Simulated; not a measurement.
# Run report: As, single-point calculation

System: As (R-3m, 2 atoms in the cell).
Method: DFT, PBE, all-electron LAPW, scalar-relativistic, no spin polarisation.

The structure was built on a prototype by a generator; it need not be a known phase. It belongs to a series of runs on one base structure; here: ground state by LAPW. Figures and captions count atoms from 1; the log counts them from 0 in places.

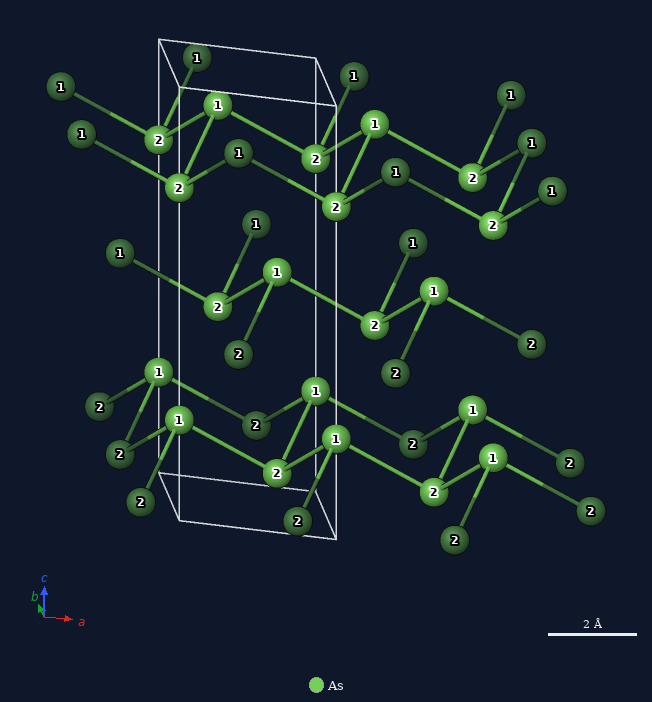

Figure 1. The structure (ball-and-stick view of the cell 3 times as large as that of the calculation, set on its symmetry axes, repeated 2 × 1 × 1, seen at an oblique angle; neighbours outside the cell are drawn fainter; atoms are numbered from 1 in the order of the input). Near neighbours in the crystal (not all of them lie inside the picture): As has 3 As at 2.62 Å.

## Input
```yaml
crystal:
  lattice:
    - [1.9487904646, -1.1251346993, 3.442863154]
    - [0.0, 2.2502693986, 3.442863154]
    - [-1.9487904646, -1.1251346993, 3.442863154]
  atoms:
    - { symbol: As, position: [0.232, 0.232, 0.232] }
    - { symbol: As, position: [0.768, 0.768, 0.768] }
kpoints:
  mp_grid: { grid: [8, 8, 8] }
scf:
  occupations: { method: fermi_dirac, width: 0.0816 }
hamiltonian:
  xc: pbe
  pseudopotentials: { kind: all_electron, lapw: { basis_error: 0.001 } }
output:
  forces: true
  stress: true
  eigenvalues: true
```

Run on 1 thread of Intel Xeon (Granite Rapids), 64 GiB of memory available, shared host.

Command:
```bash
dft run input.yaml --threads 1 --pin off --max-ram 2560MiB --backend cpu --events-out ev --progress --plain --runs-dir out
```

## Output
```
LAPW: plane waves up to 8.212 Å⁻¹, error target 1.0e-3 eV per atom; small_component_spin mean_spin; As in spheres of 1.312 Å, 23 of its electrons in bands, Dirac shells [] (how accurate: hamiltonian.pseudopotentials.lapw.basis_error, Limitations)
Engine: dft, x86_64-unknown-linux-gnu
Pseudopotentials: kind: all_electron
Pseudopotential: As, LAPW, valence charge 23, lapw/all_electron/scalar/gaussian/As, Koelling and Harmon's equation, gaussian nucleus
Functional definition: PBE
  parameter kappa = 0.804
  parameter beta = 0.06672455060314922
  exchange = pbe_x(kappa = kappa, mu = beta*pi^2/3)
  correlation = pbe_c(beta = beta)
Crystal: 2 atoms, lattice volume = 45.294 Å³
Basis set: ecut = 256.91766224890733 eV, 429 PW (Γ), exchange–correlation at level 2
Bands: 28, of which v1, the nominal top of the filled ones, is band 23 counted from 1 (22 counted from 0)
Symmetry: 12 space group operations
Space group: R-3m (ITA 166), of the structure as read, at distance tolerance 3.6e-5 Å
k-points: 65 of 512
Non-local potential: As, projectors of the file, none
Initial density: superposition of atomic densities (chi_scale 0.1, normalization cell)
Initial wavefunctions: plane waves of lowest kinetic energy (no species holds an atomic orbital)
Functional: x = pbe(κ = 0.804, μ = 0.2195149727645171), c = pbe(β = 0.06672455060314922)
iter 1 solved again at ethr=1.80e-4 eV; its pass at ethr=1.00e-1 eV (dr2=8.28e-2 eV) is discarded
SCF iter   1: F=—  HF=-123047.816592 eV  |F-HF|=—  |Δ(HF+E_count)|=         —  Δρ=1.59e-2  dr2=8.34e-2  ethr=1.80e-4  ⟨swp⟩=3.0  Hψ=11893  notcnv=0
preconditioner: auto → Kerker (q_TF=auto, 2.735 Å⁻¹)  [metal: Δε(μ)=0.141 eV  Ē_g=10.848 eV  σ=0.082 eV  W_gap=0.39  n_scr=14 (ndim 8)  ℏωp=17.4 eV  f_vac=0.030  D(μ)=0.21/eV (n_scr^D=0)]
SCF iter   2: F=—  HF=-123047.816049 eV  |F-HF|=—  |Δ(HF+E_count)|=   5.43e-4  Δρ=1.09e-2  dr2=4.82e-2  ethr=1.80e-4  ⟨swp⟩=2.0  Hψ=5419  notcnv=0
SCF iter   3: F=—  HF=-123047.818452 eV  |F-HF|=—  |Δ(HF+E_count)|=   2.40e-3  Δρ=3.34e-3  dr2=7.03e-3  ethr=1.05e-4  ⟨swp⟩=2.0  Hψ=5419  notcnv=0
SCF iter   4: F=—  HF=-123047.816653 eV  |F-HF|=—  |Δ(HF+E_count)|=   1.80e-3  Δρ=1.57e-3  dr2=2.05e-3  ethr=1.53e-5  ⟨swp⟩=2.0  Hψ=5420  notcnv=0
SCF iter   5: F=—  HF=-123047.817128 eV  |F-HF|=—  |Δ(HF+E_count)|=         —  Δρ=7.15e-4  dr2=3.47e-4  ethr=4.45e-6  ⟨swp⟩=2.0  Hψ=5420  notcnv=0
the basis was enlarged: its passes take 105.7 KiB over the memory plan, 1 of 1 planned eigensolver slots
SCF iter   6: F=—  HF=-123047.817291 eV  |F-HF|=—  |Δ(HF+E_count)|=   1.64e-4  Δρ=3.17e-4  dr2=5.96e-5  ethr=7.55e-7  ⟨swp⟩=2.9  Hψ=5547  notcnv=0
SCF iter   7: F=—  HF=-123047.817317 eV  |F-HF|=—  |Δ(HF+E_count)|=   2.62e-5  Δρ=1.26e-4  dr2=9.07e-6  ethr=1.29e-7  ⟨swp⟩=3.0  Hψ=5591  notcnv=0
iter 8 solved again at ethr=3.13e-10 eV; its pass at ethr=1.97e-8 eV (dr2=1.44e-7 eV) is discarded
SCF iter   8: F=—  HF=-123047.817325 eV  |F-HF|=—  |Δ(HF+E_count)|=   7.82e-6  Δρ=1.83e-5  dr2=1.44e-7  ethr=3.13e-10  ⟨swp⟩=2.0  Hψ=9476  notcnv=0
SCF iter   9: F=-123047.817325 eV  HF=-123047.817325 eV  |F-HF|=5.88e-9  |Δ(HF+E_count)|=   2.22e-7  Δρ=8.34e-6  dr2=4.07e-8  ethr=3.13e-10  ⟨swp⟩=3.0  Hψ=5612  notcnv=0
SCF 1 converged in 9 iterations: F = -123047.817325 eV  dr2 = 4.07e-8
SCF converged after 9 iterations
Free energy (F): -123047.817325 eV
Harris-Foulkes:  -123047.817325 eV  (|F-HF|=5.88e-9)
Internal energy: -123047.812626 eV  (E = F + TS)
E sigma→0 (E₀):  -123047.814975 eV
Entropy (-TS):   -0.004699 eV (-2.350 meV/atom)
Fermi energy:    10.535434 eV
--- Per-component energies (eV) ---
  E_band       = -2593.994113
  E_kinetic    = 125790.440387
  E_xc         = -4562.444471
  E_electrostatic = -244275.808542  (all electrons and nuclei)
  E_smearing   = -0.004699  (= −TS)
  E_closure    = 0.000000  (closes the sum)
  E_atoms      = -123038.517827  (free atoms, spherical and without spin; not in F)
  Σ components = -123047.817325   (vs F -123047.817325, Δ=0.00e0)
  Basis errors (estimates in eV, not in F): energy 4.2e-4 per atom: plane waves 3.8e-4 (2.2e-4 summed), levels above the bands 8.6e-37, relativity 3.6e-8, radial functions 4.4e-5, core shells 3.6e-10; eigenvalues (radial functions only) 1.5e-6; not estimated: angular momenta, meshes, grids; target (lapw.basis_error) 1.0e-3; muffin-tin radii As 1.312 Å
--- Forces (eV/Å), atoms counted from 1 ---
  atom   1  As     0.00000000    -0.00000000    -0.64707192
  atom   2  As     0.00000000     0.00000000     0.64707192
  max |Σ_I F_I| component: 2.31e-18 eV/Å
--- Stress (GPa, compression-positive) ---
       -3.609273       0.000000      -0.000000
        0.000000      -3.609273       0.000000
       -0.000000       0.000000      -2.317682
  P = ⅓ Tr σ = -3.1787 GPa (-31.787 kbar)
--- Band table (eV; the first three rows and the last of 65) ---
  k-point 0: bands = ["-175.2440", "-175.2438", "-118.6228", "-118.6228", "-118.6215", "-118.6215", "-118.6025", "-118.6016", "-25.7013", "-25.7013", "-25.6694", "-25.6694", "-25.6494", "-25.6226", "-25.6226", "-25.6125", "-25.5866", "-25.5866", "-3.8622", "4.4444", "8.3339", "8.6344", "8.6344", "12.7778", "13.5162", "13.5162", "17.0095", "17.0095"]
  k-point 1: bands = ["-175.2440", "-175.2438", "-118.6228", "-118.6228", "-118.6216", "-118.6215", "-118.6024", "-118.6016", "-25.6993", "-25.6978", "-25.6681", "-25.6672", "-25.6482", "-25.6241", "-25.6232", "-25.6144", "-25.5898", "-25.5890", "-3.6686", "3.8094", "8.3625", "8.5668", "8.7596", "12.6955", "13.0452", "13.1306", "16.3825", "16.8971"]
  k-point 2: bands = ["-175.2440", "-175.2438", "-118.6228", "-118.6227", "-118.6217", "-118.6215", "-118.6024", "-118.6017", "-25.6939", "-25.6880", "-25.6647", "-25.6610", "-25.6452", "-25.6285", "-25.6251", "-25.6201", "-25.5982", "-25.5953", "-3.0953", "2.3804", "8.3045", "8.4342", "9.1548", "11.8735", "12.1604", "12.2882", "16.7427", "17.4190"]
  k-point 64: bands = ["-175.2440", "-175.2438", "-118.6227", "-118.6227", "-118.6216", "-118.6216", "-118.6024", "-118.6017", "-25.6851", "-25.6851", "-25.6632", "-25.6632", "-25.6427", "-25.6262", "-25.6262", "-25.6184", "-25.6048", "-25.6048", "-2.2451", "0.3723", "9.0412", "9.0412", "9.8009", "10.8716", "10.8716", "11.6914", "18.9575", "21.2383"]
```

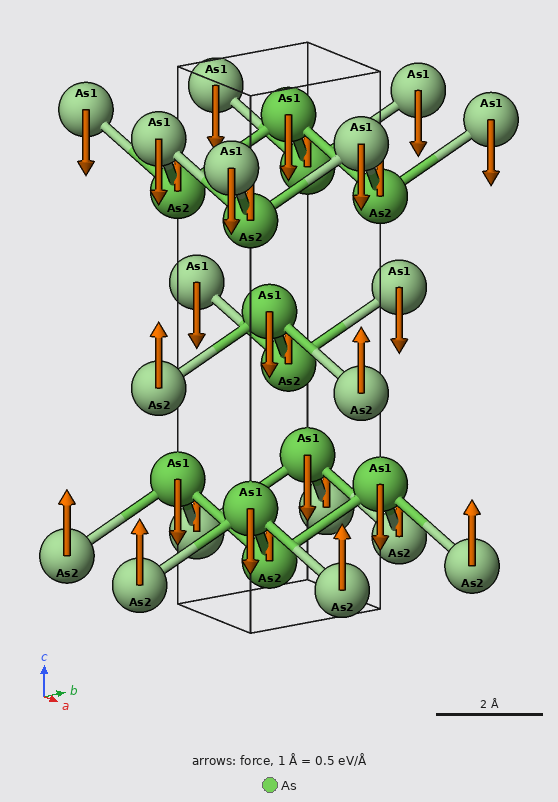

Figure 2. Forces on the atoms as orange arrows (ball-and-stick view of the cell 3 times as large as that of the calculation, set on its symmetry axes, seen slightly off an axis; neighbours outside the cell are drawn fainter; atoms are numbered from 1 in the order of the input). The largest act on As1, As2 (0.65 eV/Å). The geometry is not a stationary point of this energy.

## Results in brief

```json
{"quantity": "outcome", "value": "converged"}
{"quantity": "space group (tolerance 0.01 Å)", "value": "R-3m (166)"}
{"quantity": "electrons in bands (core shells apart)", "value": "46"}
{"quantity": "free energy", "value": "−123047.8173 eV"}
{"quantity": "Fermi energy", "value": "10.535 eV"}
{"quantity": "pressure", "value": "−3.18 GPa"}
{"quantity": "largest force (length of the vector)", "value": "0.647 eV/Å"}
{"quantity": "wall time", "value": "8.4 s"}
{"quantity": "peak memory", "value": "0.36 GiB"}
```
